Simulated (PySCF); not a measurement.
## Electronic structure of C$_{5}$H$_{2}$MoO$_{5}$S (Mo(H2S)(CO)5) in real space

```xyz
14

Mo    0.1094    0.0031   -0.2180
S     0.1325    0.0066    2.3751
H    -0.7941    0.9232    2.7403
H    -0.6650   -1.0223    2.7453
C     0.1427    0.0075   -2.1946
O     0.1559    0.0098   -3.3438
C     2.1568   -0.0101   -0.2097
O     3.3000   -0.0191   -0.2461
C    -1.9312    0.0173   -0.2621
O    -3.0754    0.0264   -0.3073
C     0.1270    2.0467   -0.2356
O     0.1365    3.1908   -0.2707
C     0.0967   -2.0399   -0.2455
O     0.0887   -3.1839   -0.2841
```

Geometry: PBE0-D3(BJ)/def2-SVP; core potentials replace the inner electrons of Mo.

Theory: PySCF, CAM-B3LYP/def2-SVPD, SCF density, gas phase, scalar-relativistic core potentials on the heavy atoms.

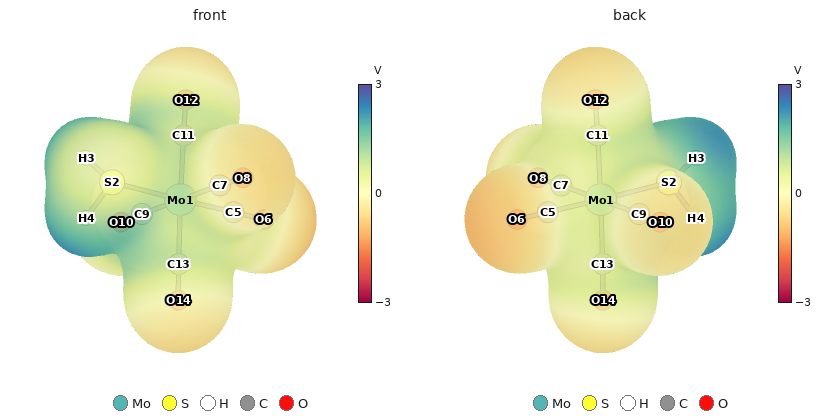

Figure 1. The electrostatic potential painted on the density surface at 0.002 e/bohr³, seen from the front and from behind; red is negative and blue positive.

**Describe the electrostatic potential map.**

The most negative region (about −1.0 V, or −23 kcal/mol for a unit charge) lies over O6, the most positive (about +2.3 V, or +53 kcal/mol for a unit charge) over H3 and H4.

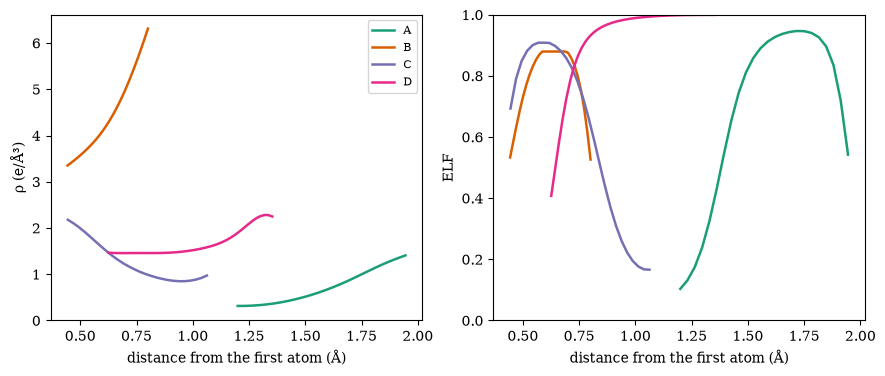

Figure 2. Electron density and electron localisation function along straight lines between neighbouring atoms. The curves leave out the atomic cores.

**Which curve belongs to which contact (C–Mo, C–O, Mo–S and S–H)? The first atom named is at distance zero.**

Curve A: Mo–S (2.59 Å): ρ is about 0.33 e/Å³ halfway; the ELF peaks at about 0.95 in the valence shell of S, 0.9 Å from its nucleus, and is about 0.25 at the midpoint. Curve B: C–O (1.14 Å): ρ at the midpoint is about 3.9 e/Å³; the ELF peaks at about 0.90 between the atoms: a multiple bond. Curve C: C–Mo (1.98 Å): the density is about 0.86 e/Å³ at the midpoint; the ELF peaks at about 0.90 in the valence shell of C, 0.6 Å from its nucleus, and is about 0.20 at the midpoint. Curve D: S–H (1.35 Å): ρ is about 1.5 e/Å³ halfway; the ELF climbs to about 1 towards the hydrogen, as it does in any bond to H.

Run time: the TDDFT CAM-B3LYP/def2-SVPD run behind this (14 atoms in its input) took 22 min (wall time) on one thread of AMD EPYC, with a peak memory of 1.8 GiB. The host was shared with other jobs.
